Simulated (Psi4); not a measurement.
# Run report: CuF$_{2}$ (charge −1), field calculation (part 1 of 2)

CuF$_{2}$, charge −1, SMILES [F][Cu-][F], computed with SCS-MP2/aug-cc-pVTZ-DK, UHF, sfX2C, in an applied electric field (Psi4 1.11).

The geometry comes from this level: GFN2-xTB.

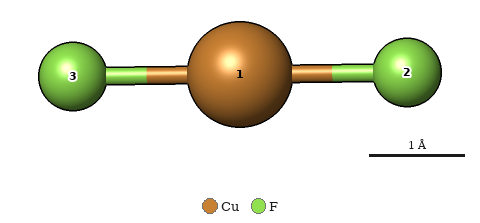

Figure 1. The structure as given in the input (ball-and-stick view, seen at a tilt; atoms are numbered from 1 in the order of the input). Sticks mark near contacts. Bond lengths as drawn: Cu–F 1.76 Å.

### The input (calc.dat)
```
memory 1600 MB

molecule system {
  -1 1
  Cu    -0.000140    -0.000080    -0.000110
  F     -0.017000    -0.021070     1.761660
  F      0.017140     0.021150    -1.761550
  symmetry c1
  no_reorient
  no_com
}

set reference uhf
set freeze_core true
set mp2_type df
set perturb_h true
set perturb_with dipole
set perturb_dipole [-0.005, 0.0, 0.0]
set relativistic x2c

e, wfn = energy("scs-mp2/aug-cc-pVTZ-DK", return_wfn=True)
print_variables()
```

Command:
```bash
psi4 -i calc.dat -o calc.out -n 1
```

### The program's output
```
Psi4 1.11 release

Relativistic analytic gradients are not implemented yet, re-routing to finite differences.

   => Loading Basis Set <=

    Name: AUG-CC-PVTZ-DK
    Role: ORBITAL
    Keyword: BASIS

         ---------------------------------------------------------
                                   SCF
                              UHF Reference
                        1 Threads,   1525 MiB Core
         ---------------------------------------------------------

  ==> Geometry <==

    Molecular point group: c1
    Full point group: C1

    Geometry (in Angstrom), charge = -1, multiplicity = 1:

       Center              X                  Y                   Z               Mass
    ------------   -----------------  -----------------  -----------------  -----------------
         CU          -0.000140000000    -0.000080000000    -0.000110000000    62.929597720000
         F           -0.017000000000    -0.021070000000     1.761660000000    18.998403162730
         F            0.017140000000     0.021150000000    -1.761550000000    18.998403162730

  Running in c1 symmetry.

  Rotational constants: A = 8780690.64112  B =      0.14293  C =      0.14293 [cm^-1]
  Rotational constants: A = 263238483023.80756  B =   4284.99087  C =   4284.99080 [MHz]
  Nuclear repulsion =  168.952112672436243

  Charge       = -1
  Multiplicity = 1
  Electrons    = 48
  Nalpha       = 24
  Nbeta        = 24

  ==> Algorithm <==

  SCF Algorithm Type is PK.
  DIIS enabled.
  MOM disabled.
  Fractional occupation disabled.
  Guess Type is SAD.
  Energy threshold   = 1.00e-08
  Density threshold  = 1.00e-08
  Integral threshold = 1.00e-12

  ==> Primary Basis <==

  Basis Set: AUG-CC-PVTZ-DK
    Blend: AUG-CC-PVTZ-DK
    Number of shells: 53
    Number of basis functions: 185
    Number of Cartesian functions: 229
    Spherical Harmonics?: true
    Max angular momentum: 4

   => Loading Basis Set <=

    Name: (AUG-CC-PVTZ-DK AUX)
    Role: DECON
    Keyword: BASIS_RELATIVISTIC

  ==> Integral Setup <==

  Using integral reordering PK algorithm.
  Sizing the integral batches needed.
  Building batch lookup table.
   Calculation information:
      Number of atoms:                   3
      Number of AO shells:              53
      Number of primitives:            281
      Number of atomic orbitals:       229
      Number of basis functions:       185

      Integral cutoff                 1.00e-12
      Number of threads:                 1

	Batch   1 pq = [       0,   17205] index = [             0,148014615] size =    148014615
  Task number: 5
  Buffer size: 33750000
  Buffer per thread: 2
  We computed 1118825 shell quartets total.
  Whereas there are 1024596 unique shell quartets.
     9.20 percent of shell quartets recomputed by reordering.

  ==> DiskJK: Disk-Based J/K Matrices <==

    J tasked:                  Yes
    K tasked:                  Yes
    wK tasked:                  No
    Memory [MiB]:             1144
    Schwarz Cutoff:          1E-12

 OEINTS: Using relativistic (X2C) overlap, kinetic, and potential integrals.
  Perturbing V by -0.005000 mu(x).

  perturb_with = DIPOLE         ------------------------------------------------------------
         Spin-Free X2C Integrals at the One-Electron Level (SFX2C-1e)
         ------------------------------------------------------------

  ==> X2C Options <==

    Computational Basis: AUG-CC-PVTZ-DK
    X2C Basis: (AUG-CC-PVTZ-DK AUX)
    The X2C Hamiltonian will be computed in the X2C Basis

    Perturbing V by -0.005000 mu(x).

    Comparing only 185 out of 272 elements of H_Dirac

    The 1-norm of |H_X2C - H_Dirac| is: 215.098715505786

    WARNING: The X2C and Dirac Hamiltonians have substatially different eigenvalues!
             This is probably caused by the recontraction of the basis set.

  Minimum eigenvalue in the overlap matrix is 2.8664783664E-04.
  Reciprocal condition number of the overlap matrix is 4.9388789603E-05.
    Using symmetric orthogonalization.

  ==> Pre-Iterations <==

  SCF Guess: Superposition of Atomic Densities via on-the-fly atomic UHF (no occupation information).

   -------------------------
    Irrep   Nso     Nmo
   -------------------------
     A        185     185
   -------------------------
    Total     185     185
   -------------------------

  ==> Iterations <==

                        Total Energy        Delta E     RMS |[F,P]|

   @UHF iter SAD: -1848.38550857662631   -1.84839e+03   0.00000e+00
   @UHF iter   1: -1849.75673853608760   -1.37123e+00   2.27291e-02 ADIIS/DIIS
   @UHF iter   2: -1811.76374590558135    3.79930e+01   4.18610e-02 ADIIS/DIIS
   @UHF iter   3: -1851.76060534498311   -3.99969e+01   7.95783e-03 ADIIS/DIIS
   @UHF iter   4: -1852.35048266571744   -5.89877e-01   1.50707e-03 ADIIS/DIIS
   @UHF iter   5: -1852.37945727448732   -2.89746e-02   1.04525e-03 ADIIS/DIIS
   @UHF iter   6: -1852.38759735380245   -8.14008e-03   3.96511e-04 ADIIS/DIIS
   @UHF iter   7: -1852.38976035634232   -2.16300e-03   1.22424e-04 ADIIS/DIIS
   @UHF iter   8: -1852.39066556718717   -9.05211e-04   5.02630e-05 DIIS
   @UHF iter   9: -1852.39092006545229   -2.54498e-04   4.48216e-05 DIIS
   @UHF iter  10: -1852.39095066775599   -3.06023e-05   2.26827e-05 DIIS
   @UHF iter  11: -1852.39095629614462   -5.62839e-06   3.23623e-06 DIIS
   @UHF iter  12: -1852.39095636222601   -6.60814e-08   1.19867e-06 DIIS
   @UHF iter  13: -1852.39095637209584   -9.86984e-09   1.61958e-07 DIIS
   @UHF iter  14: -1852.39095637262358   -5.27734e-10   5.49320e-08 DIIS
   @UHF iter  15: -1852.39095637266792   -4.43379e-11   1.11177e-08 DIIS
   @UHF iter  16: -1852.39095637267178   -3.86535e-12   3.40803e-09 DIIS
  Energy and wave function converged.

  ==> Post-Iterations <==

   @Spin Contamination Metric:  -1.421085472E-14
   @S^2 Expected:                0.000000000E+00
   @S^2 Observed:               -1.421085472E-14
   @S   Expected:                0.000000000E+00
   @S   Observed:                0.000000000E+00

    Orbital Energies [Eh]
    ---------------------

    Alpha Occupied:

       1A   -332.284874     2A    -41.478901     3A    -35.623360
       4A    -35.623344     5A    -35.620717     6A    -25.998149
       7A    -25.997942     8A     -4.971916     9A     -3.179242
      10A     -3.172832    11A     -3.172829    12A     -1.243775
      13A     -1.237134    14A     -0.395676    15A     -0.377518
      16A     -0.377516    17A     -0.339989    18A     -0.335236
      19A     -0.335214    20A     -0.289314    21A     -0.289314
      22A     -0.255820    23A     -0.255814    24A     -0.158619

    Alpha Virtual:

      25A      0.104501    26A      0.136566    27A      0.138341
      28A      0.162981    29A      0.255618    30A      0.282106
      31A      0.289779    32A      0.299758    33A      0.352711
      34A      0.365385    35A      0.365439    36A      0.403551
      37A      0.403690    38A      0.419802    39A      0.466240
      40A      0.466340    41A      0.470652    42A      0.508786
      43A      0.509822    44A      0.545005    45A      0.546240
      46A      0.554617    47A      0.638609    48A      0.756021
      49A      0.864323    50A      0.931546    51A      0.931546
      52A      1.038057    53A      1.038200    54A      1.103522
      55A      1.109093    56A      1.109093    57A      1.222450
      58A      1.222450    59A      1.264945    60A      1.265095
      61A      1.269891    62A      1.285305    63A      1.351158
      64A      1.351181    65A      1.449832    66A      1.449896
      67A      1.514992    68A      1.515052    69A      1.573052
      70A      1.689899    71A      1.821752    72A      1.821753
      73A      1.859215    74A      1.872639    75A      1.872639
      76A      1.915134    77A      2.003921    78A      2.003921
      79A      2.362709    80A      2.362731    81A      2.482592
      82A      2.603839    83A      2.603851    84A      2.716154
      85A      2.716154    86A      2.723753    87A      2.785140
      88A      2.988564    89A      3.143271    90A      3.143271
      91A      3.161175    92A      3.161175    93A      3.197614
      94A      3.197614    95A      3.213571    96A      3.213571
      97A      3.277542    98A      3.277542    99A      3.348778
     100A      3.348787   101A      3.354710   102A      3.354714
     103A      3.475657   104A      3.475657   105A      3.546841
     106A      3.559710   107A      3.846568   108A      3.846575
     109A      4.106665   110A      4.106674   111A      4.333656
     112A      4.696634   113A      4.965970   114A      4.965970
     115A      5.040756   116A      5.069073   117A      5.069121
     118A      5.094967   119A      5.094967   120A      5.527343
     121A      5.527348   122A      5.529162   123A      5.629165
     124A      5.629172   125A      5.713353   126A      5.713358
     127A      5.764552   128A      5.928714   129A      6.563753
     130A      6.563753   131A      6.564957   132A      6.564957
     133A      6.643884   134A      6.643884   135A      6.954904
     136A      6.954906   137A      7.134458   138A      7.233960
     139A      8.872622   140A      8.872622   141A      8.977646
     142A      8.977659   143A      9.127938   144A      9.127938
     145A      9.132818   146A      9.132818   147A      9.195609
     148A      9.195609   149A      9.240628   150A      9.240628
     151A      9.484706   152A      9.540758   153A      9.547190
     154A      9.547195   155A      9.588370   156A      9.608433
     157A      9.608433   158A      9.630517   159A      9.630523
     160A      9.639518   161A      9.639518   162A      9.774869
     163A      9.774870   164A      9.837933   165A      9.837936
     166A     10.092481   167A     10.587586   168A     13.974029
     169A     14.961293   170A     14.961293   171A     15.016614
     172A     15.016614   173A     15.203378   174A     15.203395
     175A     15.208443   176A     15.373966   177A     17.165413
     178A     17.165413   179A     17.168124   180A     17.168124
     181A     17.215764   182A     17.215764   183A     17.421989
     184A     17.422003   185A     17.702740

    Beta Occupied:

       1A   -332.284874     2A    -41.478901     3A    -35.623360
       4A    -35.623344     5A    -35.620717     6A    -25.998149
       7A    -25.997942     8A     -4.971916     9A     -3.179242
      10A     -3.172832    11A     -3.172829    12A     -1.243775
      13A     -1.237134    14A     -0.395676    15A     -0.377518
      16A     -0.377516    17A     -0.339989    18A     -0.335236
      19A     -0.335214    20A     -0.289314    21A     -0.289314
      22A     -0.255820    23A     -0.255814    24A     -0.158619

    Beta Virtual:

      25A      0.104501    26A      0.136566    27A      0.138341
      28A      0.162981    29A      0.255618    30A      0.282106
      31A      0.289779    32A      0.299758    33A      0.352711
      34A      0.365385    35A      0.365439    36A      0.403551
      37A      0.403690    38A      0.419802    39A      0.466240
      40A      0.466340    41A      0.470652    42A      0.508786
      43A      0.509822    44A      0.545005    45A      0.546240
      46A      0.554617    47A      0.638609    48A      0.756021
      49A      0.864323    50A      0.931546    51A      0.931546
      52A      1.038057    53A      1.038200    54A      1.103522
      55A      1.109093    56A      1.109093    57A      1.222450
      58A      1.222450    59A      1.264945    60A      1.265095
      61A      1.269891    62A      1.285305    63A      1.351158
      64A      1.351181    65A      1.449832    66A      1.449896
      67A      1.514992    68A      1.515052    69A      1.573052
      70A      1.689899    71A      1.821752    72A      1.821753
      73A      1.859215    74A      1.872639    75A      1.872639
      76A      1.915134    77A      2.003921    78A      2.003921
      79A      2.362709    80A      2.362731    81A      2.482592
      82A      2.603839    83A      2.603851    84A      2.716154
      85A      2.716154    86A      2.723753    87A      2.785140
      88A      2.988564    89A      3.143271    90A      3.143271
      91A      3.161175    92A      3.161175    93A      3.197614
      94A      3.197614    95A      3.213571    96A      3.213571
      97A      3.277542    98A      3.277542    99A      3.348778
     100A      3.348787   101A      3.354710   102A      3.354714
     103A      3.475657   104A      3.475657   105A      3.546841
     106A      3.559710   107A      3.846568   108A      3.846575
     109A      4.106665   110A      4.106674   111A      4.333656
     112A      4.696634   113A      4.965970   114A      4.965970
     115A      5.040756   116A      5.069073   117A      5.069121
     118A      5.094967   119A      5.094967   120A      5.527343
     121A      5.527348   122A      5.529162   123A      5.629165
     124A      5.629172   125A      5.713353   126A      5.713358
     127A      5.764552   128A      5.928714   129A      6.563753
     130A      6.563753   131A      6.564957   132A      6.564957
     133A      6.643884   134A      6.643884   135A      6.954904
     136A      6.954906   137A      7.134458   138A      7.233960
     139A      8.872622   140A      8.872622   141A      8.977646
     142A      8.977659   143A      9.127938   144A      9.127938
     145A      9.132818   146A      9.132818   147A      9.195609
     148A      9.195609   149A      9.240628   150A      9.240628
     151A      9.484706   152A      9.540758   153A      9.547190
     154A      9.547195   155A      9.588370   156A      9.608433
     157A      9.608433   158A      9.630517   159A      9.630523
     160A      9.639518   161A      9.639518   162A      9.774869
     163A      9.774870   164A      9.837933   165A      9.837936
     166A     10.092481   167A     10.587586   168A     13.974029
     169A     14.961293   170A     14.961293   171A     15.016614
     172A     15.016614   173A     15.203378   174A     15.203395
     175A     15.208443   176A     15.373966   177A     17.165413
     178A     17.165413   179A     17.168124   180A     17.168124
     181A     17.215764   182A     17.215764   183A     17.421989
```

Timing: the Psi4 run behind this (3 atoms in its input) took 4.6 min (wall time) on one thread of Intel Xeon 6975P-C (Granite Rapids). The host was shared, so the time is rough.
